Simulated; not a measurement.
## SnSeS (1T monolayer): the gap up the ladder of methods

Wanted: a ladder of band gaps for SnSeS (1T monolayer), cheapest first.

Calculated with an electronic-structure code; density functionals, hybrids and G0W0, plane waves, PAW.

**1. The starting structure**

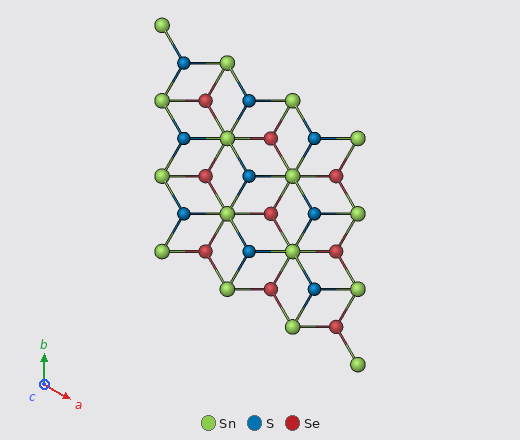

The cell as given, from above (tin green, sulfur blue, selenium red). 3×3×1 cells are drawn. Some periodic images of atoms are drawn too.

The cell holds 3 atoms: 1 Sn, 1 S and 1 Se. Cell: a = 3.697 Å, b = 3.697 Å, c = 29.300 Å, α = 90.0°, β = 90.0°, γ = 120.0°. Vacuum lies along c.

The structure was relaxed with PBEsol-D3(BJ). The runs that relaxed it are not among those shown. The Coulomb interaction is cut off across the vacuum.

**2. PBEsol on the 6×6×1 mesh**

Levels along a band path, at the cheap level, show where the edges lie and whether the meshes to come will hold them.

This step: DFT, PBEsol, plane waves, PAW; PAW set soft_1.

File input.yaml:

```yaml
crystal:
  lattice:
    - [3.6969576326, 0.0, 0.0]
    - [-1.8484788163, 3.2016592265, 0.0]
    - [0.0, 0.0, 29.3]
  atoms:
    - { symbol: Sn, position: [0.0, 0.0, 0.5026077827] }
    - { symbol: S, position: [0.3333333333, 0.6666666667, 0.5523910675] }
    - { symbol: Se, position: [0.6666666667, 0.3333333333, 0.4476089325] }
  periodic: [true, true, false]
kpoints:
  mp_grid: { grid: [6, 6, 1] }
  band_path:
    path:
      - [0, 0, 0]
      - [0.5, 0, 0]
      - [0.3333333333333, 0.3333333333333, 0]
      - [0, 0, 0]
    npoints: 10
hamiltonian:
  xc: pbesol
  pseudopotentials: { kind: paw, paw: { folder: soft_1 }, xc_functional: pbe }
scf:
  occupations: { method: fermi_dirac, width: 0.02 }
  n_extra_bands: 5
output:
  eigenvalues: true
  write_density: true
  write_potential: true
  elf: true
  volumetric_format: npy
```

Command:

```
$ dft run input.yaml --threads 4 --pin off --max-ram 17510MiB --backend cpu --events-out ev --progress --plain --runs-dir out
```

Numbers of over 12 decimals in the logs are rounded to 6 here.

Output:

```text
scf.n_extra_bands = 5 over 18 filled bands (N_el = 36.0): the run solves 23 bands
Engine: dft, aarch64-unknown-linux-gnu
Pseudopotentials: kind: paw
Pseudopotential: Sn, paw, valence charge 14, recommended cutoff 420 eV (normal), soft_1/Sn.paw
Pseudopotential: S, paw, valence charge 6, recommended cutoff 420 eV (normal), soft_1/S.paw
Pseudopotential: Se, paw, valence charge 16, recommended cutoff 420 eV (normal), soft_1/Se.paw
Functional definition: PBEsol
  exchange = pbesol_x
  correlation = pbesol_c
Crystal: 3 atoms, lattice volume = 346.806 Å³
Basis set: ecut = 420 eV, 6829 PW (Γ)
Bands: 23, of which v1, the nominal top of the filled ones, is band 18 counted from 1 (17 counted from 0)
Symmetry: 6 space group operations
Space group: P3m1 (ITA 156), of the structure as read, at distance tolerance 7.0e-5 Å
k-points: 7 of 36 (time reversal used)
Non-local potential: Sn, projectors of the file, l = 0: 2, l = 1: 2, l = 2: 2, l = 3: 1
Non-local potential: S, projectors of the file, l = 0: 2, l = 1: 2, l = 2: 1
Non-local potential: Se, projectors of the file, l = 0: 2, l = 1: 2, l = 2: 3, l = 3: 1
PAW form: soft (Blöchl's): semilocal exchange-correlation on the pseudo side does not see the compensation charge
PAW frozen core: Sn, regenerated for the run's functional, and the local potential with it (the file was generated under x = pbe(κ = 0.804, μ = 0.219515), c = pbe(β = 0.066725))
PAW frozen core: S, regenerated for the run's functional, and the local potential with it (the file was generated under x = pbe(κ = 0.804, μ = 0.219515), c = pbe(β = 0.066725))
PAW frozen core: Se, regenerated for the run's functional, and the local potential with it (the file was generated under x = pbe(κ = 0.804, μ = 0.219515), c = pbe(β = 0.066725))
PAW one-centre angular grid: Sn, 590 points (default); XC on 64 Gauss nodes
PAW one-centre angular grid: S, 110 points (default); XC on 64 Gauss nodes
PAW one-centre angular grid: Se, 590 points (default); XC on 64 Gauss nodes
Initial density: superposition of atomic densities (neutral atoms: chi_scale 0, normalization atom)
Initial wavefunctions: pseudopotential atomic-orbital guess
Functional: x = pbesol(κ = 0.804, μ = 0.123457), c = pbesol(β = 0.046)
SCF iter   1: F=—  HF=-12260.394043 eV  |F-HF|=—  |Δ(HF+E_count)|=         —  Δρ=1.57e-2  dr2=1.29e0  ethr=3.10e-3  ⟨swp⟩=17.4  Hψ=1447  notcnv=0
preconditioner: auto → none  [insulator: Δε(μ)=1.172 eV  Ē_g=15.852 eV  σ=0.020 eV  W_gap=1.00  n_scr=16 (ndim 8)  ℏωp=10.2 eV  f_vac=0.762  D(μ)=0.00/eV (n_scr^D=0)  ε∞_Penn≈1.4]
SCF iter   2: F=—  HF=-12260.118370 eV  |F-HF|=—  |Δ(HF+E_count)|=   2.76e-1  Δρ=8.18e-3  dr2=7.13e-1  ethr=3.10e-3  ⟨swp⟩=5.0  Hψ=431  notcnv=0  defer=7
SCF iter   3: F=—  HF=-12260.197579 eV  |F-HF|=—  |Δ(HF+E_count)|=   7.92e-2  Δρ=7.12e-3  dr2=1.74e0  ethr=1.98e-3  ⟨swp⟩=5.3  Hψ=317  notcnv=0  defer=7  recentre
SCF iter   4: F=—  HF=-12260.029788 eV  |F-HF|=—  |Δ(HF+E_count)|=   1.68e-1  Δρ=4.21e-3  dr2=1.88e-1  ethr=1.98e-3  ⟨swp⟩=4.4  Hψ=294  notcnv=0  defer=6
SCF iter   5: F=—  HF=-12260.008773 eV  |F-HF|=—  |Δ(HF+E_count)|=   2.10e-2  Δρ=1.78e-3  dr2=7.60e-3  ethr=5.23e-4  ⟨swp⟩=3.3  Hψ=261  notcnv=0  defer=6
SCF iter   6: F=—  HF=-12260.008027 eV  |F-HF|=—  |Δ(HF+E_count)|=   7.47e-4  Δρ=2.31e-4  dr2=2.30e-4  ethr=2.11e-5  ⟨swp⟩=3.4  Hψ=328  notcnv=0  defer=6
SCF iter   7: F=—  HF=-12260.008016 eV  |F-HF|=—  |Δ(HF+E_count)|=   1.07e-5  Δρ=8.22e-5  dr2=1.06e-5  ethr=6.40e-7  ⟨swp⟩=3.0  Hψ=288  notcnv=0  defer=6
SCF iter   8: F=—  HF=-12260.008006 eV  |F-HF|=—  |Δ(HF+E_count)|=   1.02e-5  Δρ=1.99e-5  dr2=2.45e-6  ethr=2.95e-8  ⟨swp⟩=3.1  Hψ=338  notcnv=0  defer=6
SCF iter   9: F=-12260.008005 eV  HF=-12260.008005 eV  |F-HF|=5.26e-9  |Δ(HF+E_count)|=   4.61e-7  Δρ=4.95e-6  dr2=5.33e-8  ethr=2.78e-10  ⟨swp⟩=13.4  Hψ=950  notcnv=0
SCF 1 converged in 9 iterations: F = -12260.008005 eV  dr2 = 5.33e-8
[...]
NSCF: frozen V_eff on 31 k-points
WARN: The output density's exchange-correlation potential varies sharply where the density is thin. Do not read a vacuum level from v_tot or v_xc, or from such a field of the output density. On a cell that repeats whose density bears no net charge and no dipole along the vacuum's axis use v_es (v_loc + v_h of the components); under efield.dipole_correction with no amplitude use v_es + v_field, which holds any externa [...]
SCF converged after 9 iterations
Free energy (F): -12260.008005 eV
Harris-Foulkes:  -12260.008005 eV  (|F-HF|=5.26e-9)
Internal energy: -12260.008005 eV  (E = F + TS)
E sigma→0 (E₀):  -12260.008005 eV
Fermi energy:    -5.645590 eV
--- Per-component energies (eV) ---
  E_band       = -980.390079
  E_kinetic    = 385.380316
  E_local      = -62340.086185  (includes V_loc(G=0)·N_el)
  E_nonlocal   = -170.927181
  E_hartree    = 30961.744364
  E_xc         = -296.535642
  E_vxc        = -252.460643  (∫ρ·V_xc dr)
  E_paw        = -6976.797232  (= ΣΔE_a)
  E_vpaw       = -525.779657  (= ΣTr[D̂ρ^β])
  E_aug_tail   = -0.000085  (compensation charges beyond the density's cutoff)
  E_ewald      = 26175.858400
  E_core_change = 1.355241  (= ΣΔE_core)
  E_smearing   = -0.000000  (= −TS)
  E_closure    = 0.000000  (closes the sum)
  Σ components = -12260.008005   (vs F -12260.008005, Δ=0.00e0)
--- Band table (eV; the first three rows and the last of 7) ---
  k-point 0: bands = [... 14 lower, -7.0471, -7.0471, -6.0781, -6.0781, -4.2634, -2.8130, -1.2580, -1.2580, ... 1 higher]
  k-point 1: bands = [... 14 lower, -7.5830, -7.4886, -7.2648, -6.1713, -3.6609, -2.0459, -0.9645 (-0.9646°), -0.6677, ... 1 higher]
  k-point 2: bands = [... 14 lower, -8.6083, -8.3515, -7.0431, -6.4390, -4.6533, -1.8075, -0.6120, -0.1124, ... 1 higher]
  k-point 6: bands = [... 14 lower, -9.9828, -9.7087, -7.2467, -7.0839, -4.0979, -0.7551, -0.6508, 0.7298, ... 1 higher]
  ° read free of the cell's end (the report's vacuum.weakly_bound_levels)
```

The job ended after 5.7 s (4 threads of Arm Neoverse V1, shared host; peak memory 0.57 GiB; 21 s of CPU time).

This step gave:

| Quantity | Value |
| --- | --- |
| filled bands | 18 |
| gap | 0.8725 eV |
| valence top at | Γ |
| conduction bottom at | M |
| least direct gap | 1.368 eV |
| cell height | 29.30 Å |
| thickness between outer atoms | 3.070 Å |
| ionisation potential (top face) | 6.234 eV |
| electron affinity (top face) | 5.361 eV |

The gap is indirect, with the least direct gap 0.50 eV higher.

**3. PBEsol+SOC on the 6×6×1 mesh**

The many-body steps leave out spin-orbit coupling, so its effect is taken from a two-component run, with twice the bands.

This step: DFT, PBEsol with spin-orbit coupling, plane waves, PAW; PAW set soft_1.

input.yaml, the sections that differ from step 2:

```yaml
kpoints:
  mp_grid: { grid: [6, 6, 1] }
  band_path:
    path: [[0.0, 0.0, 0.0], [0.5, 0.0, 0.0], [0.3333333333, 0.3333333333, 0.0]]
    npoints: 1
hamiltonian:
  xc: pbesol
  pseudopotentials: { kind: paw_fr, paw: { folder: soft_1 }, xc_functional: pbe }
scf:
  occupations: { method: fermi_dirac, width: 0.02 }
  n_extra_bands: 10
magnetization:
  noncollinear: true
  spin_orbit: true
# crystal, output: as in step 2
```

Output:

```text
[...]
non-collinear run that drives no moment, with spin-orbit: no starting moment large enough to seed its density (crystal.atoms[].spin), no starting occupations that ask for one, no magnetisation constraint and no magnetic field, so the semilocal B_xc is pinned to zero
Crystal: 3 atoms, lattice volume = 346.806 Å³
Basis set: ecut = 420 eV, 6829 PW (Γ)
Bands: 46, of which v1, the nominal top of the filled ones, is band 36 counted from 1 (35 counted from 0)
Symmetry: 6 space group operations + 6 with time reversal
[...]
k-points: 7 of 36 (time reversal used)
Projection manifold: j_resolved (fully-relativistic pseudo-atomic orbitals)
[...]
Magnetization: |M| = 0.0000 μB,  M = (+0.0000, +0.0000, +0.0000) μB
Absolute magnetization: 0.0000 μB (∫|m|)
  site 0: m = (+0.0000, +0.0000, +0.0000) μB, |m| = 0.0000 μB  (R = 1.07 Å)
  site 1: m = (+0.0000, +0.0000, +0.0000) μB, |m| = 0.0000 μB  (R = 1.07 Å)
  site 2: m = (+0.0000, +0.0000, +0.0000) μB, |m| = 0.0000 μB  (R = 1.10 Å)
Free energy (F): -12262.259853 eV
[...]
Internal energy: -12262.259853 eV  (E = F + TS)
E sigma→0 (E₀):  -12262.259853 eV
Fermi energy:    -5.575393 eV
[...]
--- Band table (eV; the first three rows and the last of 7) ---
  k-point 0: bands = [... 32 lower, -6.2147, -6.2147, -5.9331, -5.9331, -4.2519, -4.2519, -2.8524, -2.8524, ... 6 higher]
  k-point 1: bands = [... 32 lower, -7.2731, -7.2189, -6.1647, -6.1581, -3.6800, -3.6357, -2.1198, -2.0453, ... 6 higher]
  k-point 2: bands = [... 32 lower, -7.0529, -7.0494, -6.4293, -6.4273, -4.6640, -4.6312, -1.8451, -1.8060, ... 6 higher]
  k-point 6: bands = [... 32 lower, -7.3064, -7.2035, -7.0835, -7.0639, -4.1280, -4.0569, -0.8596, -0.7541, ... 6 higher]
  ° read free of the cell's end (the report's vacuum.weakly_bound_levels)
[key lines of the parts left out:]
SCF converged after 9 iterations
```

It took 25 s on 4 threads; peak memory 1.4 GiB.

This step gave:

* gap: 0.7373 eV
* valence top at: Γ
* conduction bottom at: M
* least direct gap: 1.364 eV
* cell height: 29.30 Å
* thickness between outer atoms: 3.070 Å
* ionisation potential (top face): 6.091 eV
* electron affinity (top face): 5.354 eV

The gap stands −0.14 eV against PBEsol.

**4. HSE06 on the 6×6×1 mesh**

HSE06 mixes in a quarter of exact exchange at short range. Exchange couples all pairs of k points, which makes a full band path dear, so levels are read on the mesh and at chosen points.

This step: DFT, HSE06, plane waves, PAW; PAW set soft_1.

input.yaml, the sections that differ from step 3:

```yaml
hamiltonian:
  xc: hse06
  pseudopotentials: { kind: paw, paw: { folder: soft_1 } }
scf:
  occupations: { method: fixed }
  n_extra_bands: 5
output:
  eigenvalues: true
# crystal, kpoints: as in step 3
# magnetization: removed
```

Output:

```text
[...]
davidson cushion auto → on  (no smearing: the cushion is to keep the highest requested band from converging to the state above it; pin scf.eigensolver.cushion to override)
Crystal: 3 atoms, lattice volume = 346.806 Å³
Basis set: ecut = 420 eV, 6829 PW (Γ)
Bands: 23, of which v1, the nominal top of the filled ones, is band 18 counted from 1 (17 counted from 0)
[... 1 set-up line as in the run before ...]
[...]
k-points: 7 of 36 (time reversal used)
[...]
k-point 0: bands = [... 14 lower, -7.7053, -7.7053, -6.6124, -6.6124, -3.9111, -2.3716, -0.7534, -0.7534, ... 1 higher]
  k-point 1: bands = [... 14 lower, -8.2747, -8.1454, -7.9158, -6.7153, -3.3021, -1.6146, -0.5187, -0.1121, ... 1 higher]
  k-point 2: bands = [... 14 lower, -9.3826, -9.1036, -7.7143, -7.0095, -4.3643, -1.3520, -0.1990, 0.4864, ... 1 higher]
  k-point 6: bands = [... 14 lower, -10.8738, -10.5569, -7.9293, -7.7144, -3.7694, -0.2754, -0.1333, 1.3828, ... 1 higher]
  the weakly bound empty levels are not read free of the cell's end (exact_exchange)
[key lines of the parts left out:]
Free energy (F): -12402.623615 eV
Fermi energy:    -6.612447 eV
```

Elapsed: 86 s, on 4 threads; peak memory 4.9 GiB.

This step gave:

* gap: 1.649 eV
* valence top at: Γ
* conduction bottom at: M
* least direct gap: 2.195 eV
* ionisation potential (top face): 6.776 eV
* electron affinity (top face): 5.128 eV

The gap stands +0.78 eV against PBEsol.

**5. G0W0@PBEsol, 6×6×1 mesh, 511 empty bands, screening to 75 eV, PAW set soft_1 files**

Now the one-shot GW correction: screening in the RPA, then the self-energy of the levels asked for. This step takes PAW set soft_1 files.

This step: G0W0 on PBEsol, plane waves, PAW; PAW set soft_1.

File input.yaml:

```yaml
crystal:
  lattice:
    - [3.6969576326, 0.0, 0.0]
    - [-1.8484788163, 3.2016592265, 0.0]
    - [0.0, 0.0, 29.3]
  atoms:
    - { symbol: Sn, position: [0.0, 0.0, 0.5026077827] }
    - { symbol: S, position: [0.3333333333, 0.6666666667, 0.5523910675] }
    - { symbol: Se, position: [0.6666666667, 0.3333333333, 0.4476089325] }
  periodic: [true, true, false]
kpoints:
  mp_grid: { grid: [6, 6, 1] }
hamiltonian:
  xc: pbesol
  pseudopotentials: { kind: paw, paw: { folder: soft_1 }, xc_functional: pbe }
scf:
  occupations: { method: fixed }
  convergence: { dr2_threshold: 1.0e-10 }
gw:
  n_empty_bands: 511
  ecut_chi: 75.0
  qp_bands: [v2, c2]
  qp_kpoints: band_edges
  screening: { model: contour_deformation }
```

Output:

```text
[...]
Crystal: 3 atoms, lattice volume = 346.806 Å³
Basis set: ecut = 420 eV, 6829 PW (Γ)
Bands: 22, of which v1, the nominal top of the filled ones, is band 18 counted from 1 (17 counted from 0)
[... 1 set-up line as in the run before ...]
[...]
k-points: 7 of 36 (time reversal used)
[...]
1    20     -2.0458    -7.8837    -3.7617   -12.3088  0.7698    -1.3697    -1.3823  root
[...]
6    17     -7.2466   -17.3655     2.2604   -14.5318  0.6965    -7.8336    -7.8199  root
     6    18     -7.0838   -17.2334     1.9904   -14.6667  0.7098    -7.6737    -7.6601  root
     6    19     -4.0978   -11.0314    -3.2207   -14.9762  0.7381    -3.3548    -3.3737  root
     6    20     -0.7550    -7.8769    -4.0416   -12.5893  0.7517    -0.0657    -0.0843  root
[key lines of the parts left out:]
SCF converged after 12 iterations
Free energy (F): -12260.008005 eV
Fermi energy:    -6.077987 eV
```

Wall time 7.9 min (4 threads); peak memory 5.5 GiB.

This step gave:

```
bands summed                                 : 529
plane waves in the screening matrix          : 539
G0W0 gap on the mesh                         : 1.995 eV
k of the valence top                         : 0, 0, 0
k of the conduction bottom                   : 0, -0.5, 0
starting gap on the mesh                     : 0.8725 eV
least direct G0W0 gap on the computed points : 2.523 eV
```

The gap on the mesh goes from 0.87 eV to 2.00 eV, a correction of +1.12 eV. Between the two edge states, bare exchange in place of the xc potential would open the gap by 5.48 eV, and correlation takes back 4.36 eV.

**6. The ladder**

Times are wall times on 4 threads of Arm Neoverse V1, shared host, good to a factor of about two. G0W0 rows are gaps on the mesh, lowered by the amount that the mesh misses the start's edges, a rough step that assumes the same correction there, and left as they are where G0W0 moved an edge. Each GW time includes its own self-consistent start, and the row with a band path holds that path's cost.

```csv
level,mesh,"empty bands, cutoff",gap (eV),least direct gap (eV),time
PBEsol,6×6×1,-,0.87,1.37,5.7 s
PBEsol+SOC,6×6×1,-,0.74,1.36,25 s
HSE06,6×6×1,-,1.65,2.19,86 s
G0W0@PBEsol,6×6×1,"511, 75 eV",2.00,-,7.9 min
```

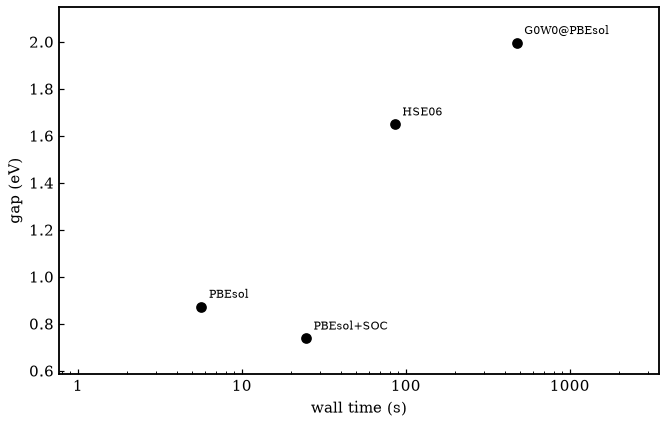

Gap against wall time for each level.

**7. Outcome**

```json
{
  "PBEsol": "0.87 eV",
  "PBEsol+SOC": "0.74 eV",
  "HSE06": "1.65 eV",
  "G0W0@PBEsol": "2.00 eV (529 bands)",
  "how G0W0 is read": "gap on the mesh, lowered by the amount that the mesh misses the start's edges, a rough step that assumes the same correction there",
  "known limits": "not at the basis limit; coarse mesh for a sheet; no spin-orbit coupling"
}
```

No functional comes within 0.25 eV of G0W0@PBEsol. Of the functionals, HSE06 lies nearest G0W0@PBEsol (−0.35 eV), at 0.18 times its time. Spin-orbit coupling changes the PBEsol gap by −0.14 eV; only rows marked SOC hold it. Bands and cutoff are finite, so the gap is not at the basis limit. The miss can reach some tenths of an eV and take either sign; the mesh is an error of its own. The mesh in the plane is coarse for a sheet; gap and any exciton binding can still move on denser ones.

[Paths, hosts, dates, memory and timing lines, banners, echoed tables and standing remarks are left out of the program output.]

[Logs are printed without paths, hosts, clocks, repeated set-up lines and the standing remarks that a program may print on its own settings, such as how far it seeks lower states.]

[Runs of the session that timed out or met a known fault of the program may be left out.]

[Cells called generated may have been cut or substituted from an entry of the Crystallography Open Database or the Materials Project.]

[Hosts, paths, dates, database ids (printed as entryN), source tags and the programs' standing remarks are cut or masked in the printed files.]
